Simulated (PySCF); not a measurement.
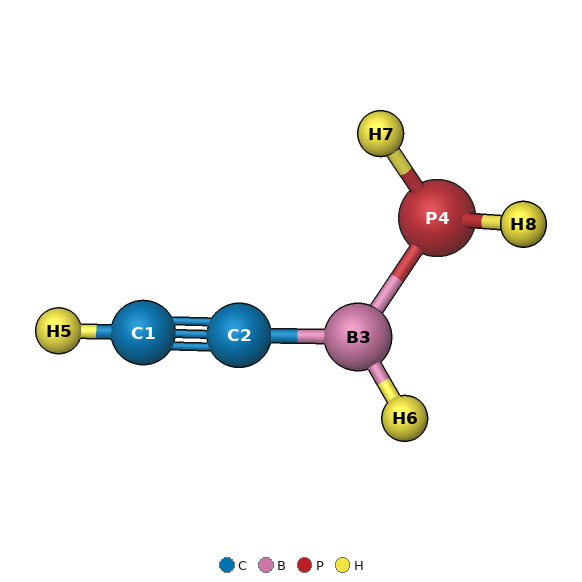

Computed geometry: PBE0-D3(BJ)/def2-SVP optimisation. No frequency run is at hand to confirm it as a minimum. Properties computed with delta-SCF UKS SCAN, pcX-2 on the ionised atom, pcseg-1 elsewhere, spin-free X2C (PySCF 2.14.0).

Give the core-electron binding energies (to vacuum; p and d levels without spin–orbit splitting) of C1 1s, C2 1s, B3 1s, P4 1s, P4 2p.

```
atom  level  binding energy (eV)
  C1     1s                290.5
  C2     1s                290.5
  B3     1s                195.9
  P4     1s               2150.0
  P4     2p                136.7
```

Timing: the PySCF run behind this (8 atoms in its input) took 20 s on one thread (processor not recorded).
